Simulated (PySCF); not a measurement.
# Geometry relaxation of C3H6O3S

System: C3H6O3S, SMILES O=S1OCCCO1.
Method: PBE0-D3(BJ)/def2-SVP geometry optimisation from a GFN2-xTB Hessian, gas phase (PySCF 2.14.0).

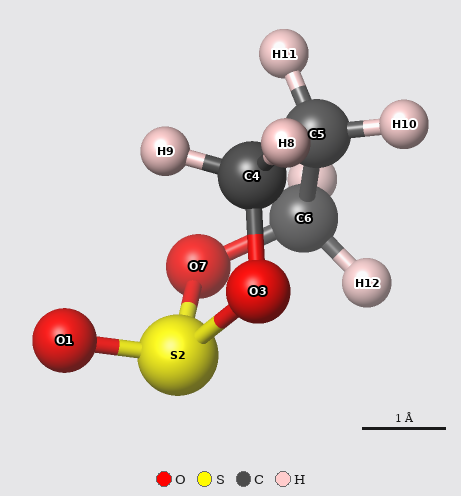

The structure as given in the input (ball-and-stick view, seen at a tilt; atoms are numbered from 1 in the order of the input). Bond lengths as drawn: C–C 1.54 Å, C–H 1.09 to 1.10 Å, C–O 1.41 Å and O–S 1.43 to 1.67 Å.

### The input
```
{"job": {"kind": "geom", "xc": "PBE0", "basis": "def2-SVP", "d3": "d3bj", "grid": 1, "maxiter": 40}, "charge": 0, "multiplicity": 1}
O      2.858862    -0.376739     0.001944
S      1.812960    -0.661827    -0.928263
O      0.959079     0.739576    -1.262078
C      0.184560     1.194831    -0.179717
C     -1.067697     0.318443    -0.023328
C     -0.691702    -1.123109    -0.398610
O      0.629944    -1.401480    -0.009393
H     -0.077216     2.236770    -0.376540
H      0.792225     1.152226     0.733190
H     -1.865064     0.662930    -0.680999
H     -1.413496     0.371142     1.008247
H     -0.792200    -1.266048    -1.482383
H     -1.334641    -1.846230     0.108131
```

The first line tells a small driver script what to run in PySCF; the rest is the geometry in Å.

Launched with:
```bash
OMP_NUM_THREADS=1 python <driver script> task.json out
```

### The program's output
```
step      E/eV     max force
  0    -20159.18617   2.0611
  1    -20159.24291   0.5040
  2    -20159.24438   0.1082
  3    -20159.24702   0.1117
  4    -20159.24709   0.0712
  5    -20159.24734   0.0077
```

### Trajectory as extended XYZ (Å, eV, eV/Å), 6 frames, from step=0 to step=5
```
13
Properties=species:S:1:pos:R:3:forces:R:3 step=0 energy=-20159.18617
O     2.8589   -0.3767    0.0019    1.2920   0.4030   1.3750
S     1.8130   -0.6618   -0.9283   -1.1220  -0.3830  -1.6860
O     0.9591    0.7396   -1.2621    0.2370  -0.4210  -0.3100
C     0.1846    1.1948   -0.1797   -0.5530  -0.1320   0.4210
C    -1.0677    0.3184   -0.0233    0.6910  -0.2760  -0.2660
C    -0.6917   -1.1231   -0.3986   -0.3760   0.6240  -0.0370
O     0.6299   -1.4015   -0.0094    0.4630  -0.0040   0.3530
H    -0.0772    2.2368   -0.3765    0.0420   0.2330  -0.0370
H     0.7922    1.1522    0.7332    0.0680   0.0920   0.1990
H    -1.8651    0.6629   -0.6810   -0.3370   0.1190  -0.1750
H    -1.4135    0.3711    1.0082   -0.1740   0.0550   0.3510
H    -0.7922   -1.2660   -1.4824   -0.1420  -0.0900  -0.2280
H    -1.3346   -1.8462    0.1081   -0.0880  -0.2200   0.0400
13
Properties=species:S:1:pos:R:3:forces:R:3 step=1 energy=-20159.24291
O     2.8168   -0.3115    0.1303   -0.2980  -0.1470  -0.3790
S     1.8458   -0.6657   -0.9076    0.2010   0.1560   0.4250
O     0.9468    0.6736   -1.2962    0.0620   0.0480  -0.0700
C     0.1843    1.1868   -0.2026   -0.0130   0.0380   0.0650
C    -1.0510    0.3108    0.0061   -0.0910  -0.0120  -0.0480
C    -0.7056   -1.1109   -0.4294   -0.0290   0.0250   0.0050
O     0.6265   -1.4329   -0.0486    0.0710  -0.0490   0.0100
H    -0.0613    2.2280   -0.4534    0.0080  -0.0370  -0.0070
H     0.8204    1.1946    0.6987   -0.0160   0.0040  -0.0270
H    -1.9097    0.6738   -0.5866    0.0820  -0.0410   0.0690
H    -1.3436    0.3380    1.0691    0.0200  -0.0060  -0.0650
H    -0.8264   -1.2220   -1.5219   -0.0040   0.0060   0.0250
H    -1.3473   -1.8621    0.0523    0.0070   0.0140  -0.0020
13
Properties=species:S:1:pos:R:3:forces:R:3 step=2 energy=-20159.24438
O     2.8805   -0.3857    0.0166    0.0250   0.0300   0.0530
S     1.8244   -0.6689   -0.9440    0.0320  -0.0250  -0.0100
O     0.9649    0.7137   -1.2592   -0.0600   0.0600  -0.0430
C     0.1732    1.1952   -0.1704    0.0830  -0.0180  -0.0400
C    -1.0660    0.3169   -0.0209   -0.0400   0.0370   0.0570
C    -0.6965   -1.1101   -0.4053    0.0270  -0.1040  -0.0130
O     0.6422   -1.3963   -0.0099   -0.0670   0.0040   0.0050
H    -0.0665    2.2414   -0.4033   -0.0040  -0.0150   0.0050
H     0.7819    1.1803    0.7477    0.0100  -0.0060   0.0140
H    -1.8866    0.6674   -0.6649   -0.0160   0.0080  -0.0170
H    -1.4197    0.3663    1.0209    0.0040   0.0020  -0.0030
H    -0.8094   -1.2621   -1.4936    0.0030   0.0020  -0.0020
H    -1.3269   -1.8577    0.0965    0.0030   0.0240  -0.0070
13
Properties=species:S:1:pos:R:3:forces:R:3 step=3 energy=-20159.24702
O     2.8516   -0.3490    0.0607    0.0460   0.0350   0.0790
S     1.8308   -0.6650   -0.9268   -0.0140  -0.0410  -0.1030
O     0.9546    0.7010   -1.2801   -0.0040  -0.0160   0.0130
C     0.1802    1.1897   -0.1837   -0.0190   0.0080  -0.0060
C    -1.0603    0.3145   -0.0116    0.0150  -0.0060  -0.0080
C    -0.7006   -1.1122   -0.4139    0.0010   0.0080   0.0020
O     0.6349   -1.4097   -0.0215   -0.0080   0.0030   0.0100
H    -0.0619    2.2348   -0.4155   -0.0020   0.0120  -0.0020
H     0.8024    1.1768    0.7258    0.0080   0.0000   0.0090
H    -1.8931    0.6703   -0.6371   -0.0170   0.0060  -0.0100
H    -1.3905    0.3568    1.0373   -0.0040   0.0010   0.0190
H    -0.8151   -1.2489   -1.5036   -0.0010  -0.0040  -0.0070
H    -1.3371   -1.8585    0.0804   -0.0010  -0.0070   0.0050
13
Properties=species:S:1:pos:R:3:forces:R:3 step=4 energy=-20159.24709
O     2.8321   -0.3304    0.0976   -0.0410  -0.0190  -0.0550
S     1.8392   -0.6654   -0.9158    0.0030   0.0320   0.0630
O     0.9520    0.6886   -1.2891    0.0180  -0.0100  -0.0020
C     0.1822    1.1892   -0.1939   -0.0050  -0.0050   0.0130
C    -1.0553    0.3121   -0.0030   -0.0050  -0.0050  -0.0090
C    -0.7034   -1.1119   -0.4223   -0.0030   0.0180   0.0030
O     0.6303   -1.4232   -0.0351    0.0210   0.0010  -0.0070
H    -0.0623    2.2317   -0.4363    0.0000  -0.0030  -0.0030
H     0.8119    1.1873    0.7114   -0.0090   0.0040  -0.0100
H    -1.9025    0.6714   -0.6090    0.0150  -0.0090   0.0130
H    -1.3638    0.3459    1.0539    0.0030  -0.0020  -0.0150
H    -0.8213   -1.2352   -1.5135    0.0010  -0.0010   0.0070
H    -1.3435   -1.8598    0.0654    0.0020  -0.0020   0.0020
13
Properties=species:S:1:pos:R:3:forces:R:3 step=5 energy=-20159.24734
O     2.8393   -0.3386    0.0839    0.0030   0.0050   0.0050
S     1.8360   -0.6656   -0.9200   -0.0010  -0.0020  -0.0040
O     0.9538    0.6929   -1.2849   -0.0010   0.0010  -0.0020
C     0.1811    1.1898   -0.1901   -0.0010   0.0010   0.0000
C    -1.0570    0.3129   -0.0061    0.0000  -0.0010  -0.0020
C    -0.7023   -1.1117   -0.4194   -0.0010   0.0000   0.0010
O     0.6321   -1.4184   -0.0303    0.0000   0.0010   0.0010
H    -0.0626    2.2330   -0.4301   -0.0010  -0.0020  -0.0010
H     0.8074    1.1852    0.7171   -0.0010   0.0020  -0.0020
H    -1.8995    0.6708   -0.6183    0.0000  -0.0020   0.0010
H    -1.3730    0.3493    1.0480    0.0000   0.0000   0.0000
H    -0.8189   -1.2397   -1.5101    0.0010  -0.0020   0.0010
H    -1.3410   -1.8593    0.0705    0.0010   0.0000   0.0010
```

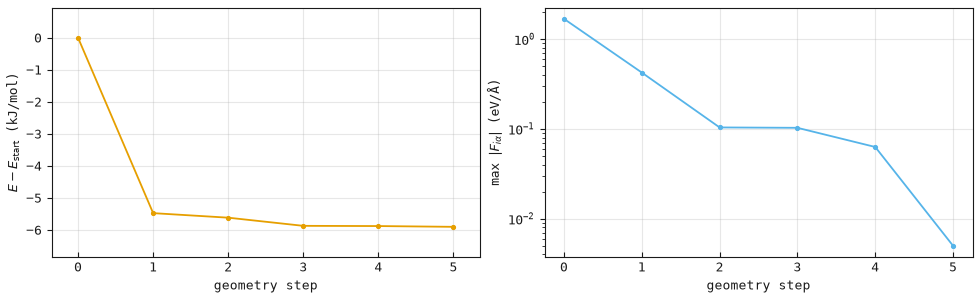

Progress of the relaxation, step by step (steps are counted from 0).

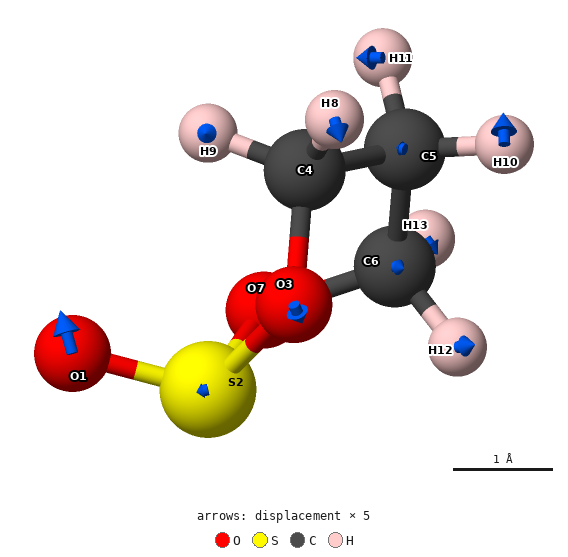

The starting structure with the displacements as blue arrows, magnified 5 times (ball-and-stick view, seen at a tilt). The two geometries are laid on each other by the best rigid fit. The largest move after the best rigid fit is that of O1, 0.092 Å. Largest moves by element: O 0.092 Å, H 0.072 Å, C 0.026 Å, S 0.025 Å. Among the contacts that change: O1–S2 1.428 → 1.456 Å, O3–C4 1.407 → 1.429 Å, C6–O7 1.406 → 1.423 Å, S2–O3 1.675 → 1.660 Å. After 5 geometry steps the energy has fallen by 5.90 kJ/mol. Largest force component: 1.7 eV/Å at the start, 0.005 eV/Å at the end. (Atoms are counted from 1 in the order of the input.)

### Key numbers

```csv
quantity,value
outcome,converged
total energy,−740.838682 hartree
hardware,"1 CPU thread, shared host"
wall time,44 s
peak memory,0.51 GiB
```

Hardware used: one thread of Arm Neoverse V1. The machine was shared with other jobs.
